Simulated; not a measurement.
BH₄NOSi (SMILES NB1O[SiH2]1)

Input file:

```
crystal:
  periodic: [false, false, false]
  atoms:
    - {symbol: N, position_ang: [-0.560368, 1.583653, -0.439149]}
    - {symbol: B, position_ang: [-0.094387, 0.343694, -0.038669]}
    - {symbol: O, position_ang: [0.408156, -0.107998, 1.153457]}
    - {symbol: Si, position_ang: [0.438647, -1.464844, 0.084438]}
    - {symbol: H, position_ang: [-0.903440, 1.762066, -1.364592]}
    - {symbol: H, position_ang: [-0.580019, 2.377415, 0.180507]}
    - {symbol: H, position_ang: [1.810268, -1.970094, -0.171624]}
    - {symbol: H, position_ang: [-0.426756, -2.580993, 0.539932]}
basis:
  gaussian: {orbitals: def2-TZVPP}
hamiltonian: {xc: pbe0, dispersion: d4}
output: {orbitals: {seedname: orbitals}}
```

Run with:

```sh
dft run in.yaml --threads 2 --pin off --events-out ev --progress --plain --max-ram 4352MiB
```

Geometry: PBE0-D4/def2-TZVP.

All numbers below come from an electronic-structure code, RKS PBE0-D4/def2-TZVPP.

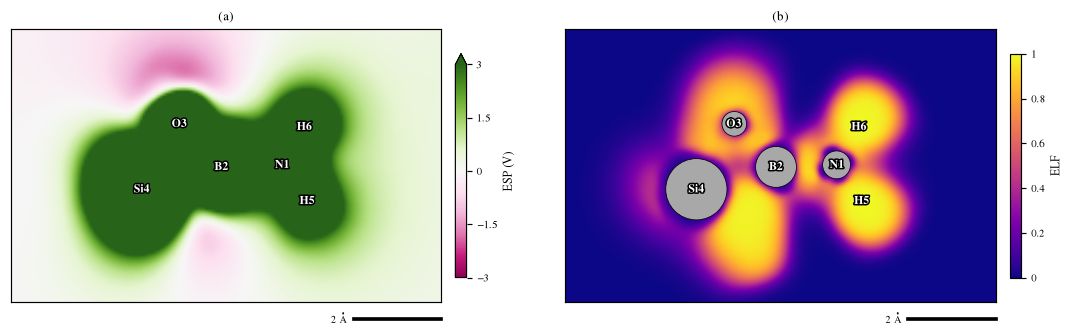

Figure 1. (a) electrostatic potential; (b) ELF on the plane of atoms B2, N1 and H5. Grey discs cover the atomic cores in the ELF map.

> Read the bonding off the picture.

The section cuts through N, B, O, Si and H sites.
B–O (1.37 Å): the ELF peaks at about 0.85 between the atoms; a polar covalent bond.
B–N (1.38 Å): the ELF peaks at about 0.90 between the atoms, as expected for a short, strongly polar bond.
Si–O (1.73 Å): the ELF peaks at about 0.80 between the atoms (a shared but strongly polarised pair).
Si–B (1.89 Å): the ELF peaks at about 0.65 between the atoms.
N–H (1.00 Å): the ELF climbs to about 1 towards the hydrogen, as it does in any bond to H; a covalent bond by its length.
The ELF also peaks beside O3, away from the bonds: lone-pair regions.
In this plane, outside the dense part of the molecule, the potential is most negative (−1.8 V) near O3.

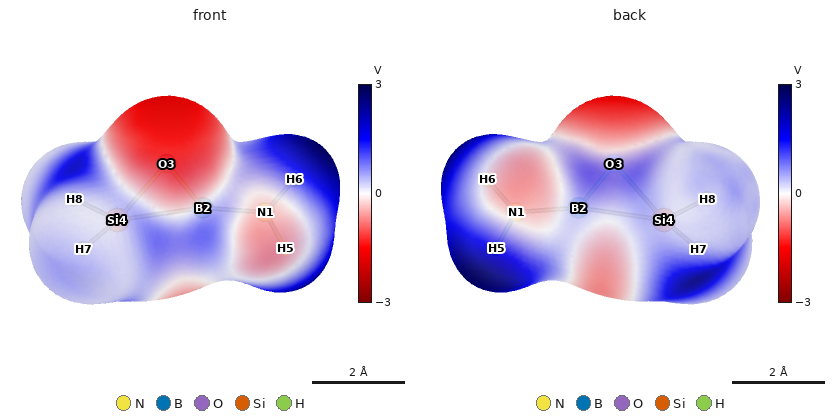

Figure 2. The molecular electrostatic potential painted on the density surface at 0.004 e/bohr³, seen from the front and from behind; the colour scale runs from red (negative) to blue (positive).

> Describe the electrostatic potential map.

The most negative region (about −1.7 V) lies over O3, the most positive (about +2.8 V) over H5 and H6. O3 is a likely acceptor of a hydrogen bond.

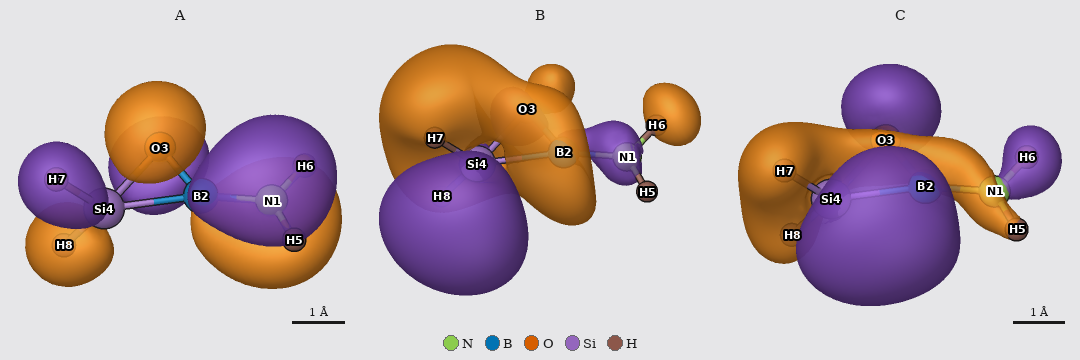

Figure 3. Three frontier orbitals at ±0.06 Å⁻³ᐟ² (orange and purple are the two phases), in no order.

> Which picture is the HOMO−1, the HOMO and the LUMO?

A is the HOMO−1 (−8.19 eV). It lies mainly on N1 (about 50 %), O3 (about 25 %) and B2 (about 10 %); largely a combination of lone pairs on N1 and O3. C is the HOMO (−6.82 eV). By Hirshfeld shares it lies mainly on Si4 (about 40 %), B2 (about 30 %) and O3 (about 25 %). B is the LUMO (−0.43 eV). Its weight (Hirshfeld) is mainly on Si4 (about 60 %), B2 (about 15 %), O3 (about 5 %), H8 (about 5 %) and H7 (about 5 %).

> What is the HOMO–LUMO gap?

6.39 eV between the orbital energies.

Time and hardware: the PBE0-D4/def2-TZVPP single point behind this (8 atoms in its input) needed 1.9 s of wall time on 2 threads of Arm Neoverse V2. The host was shared, and the program was a development build.
